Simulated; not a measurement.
# Relaxation around Hf on the B site in BN

Hf on the B site in BN, a crystal with space group F4̄3m: charge state −1, in a supercell of 128 atoms whose total spin moment was set to 2 μB. The atoms were relaxed with r²SCAN.

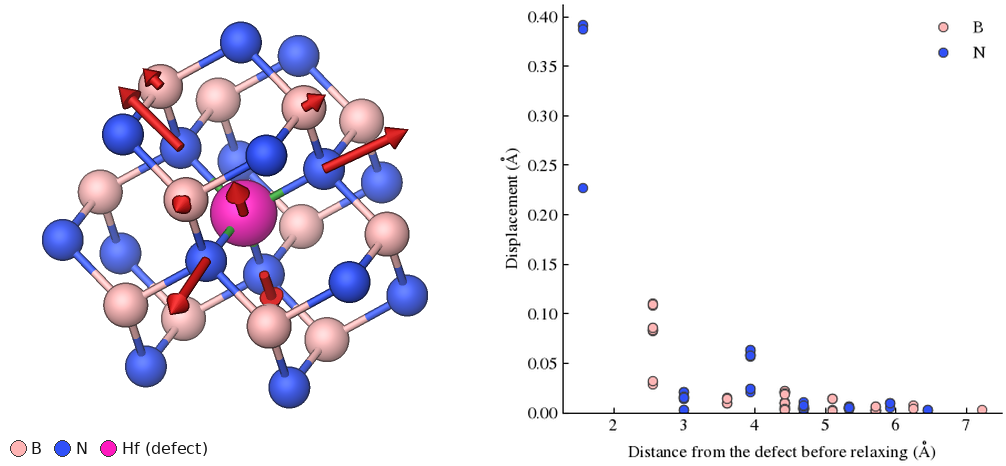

Left: the surroundings of the defect before relaxing, with arrows 4 times as long as the displacements. Right: how far each other atom moves.

The nearest neighbours of the Hf atom are four N. Their distance from it grows from 1.56 to 1.92 Å on average. They don't all do so alike: afterwards they lie between 1.90 and 1.99 Å away. Hf itself leaves the site's centre by 0.20 Å. The largest displacement of another atom is 0.39 Å; beyond 5.1 Å, half the shortest distance between a defect and its periodic image, no atom moves by more than 0.01 Å.

Run time: 11 min on 4 threads of Arm Neoverse V2, shared host (relaxation of atoms, r2SCAN, spin-polarised, HfB63N64, 128 atoms, charge -1, k-mesh 1×1×1, cutoff 500 eV).
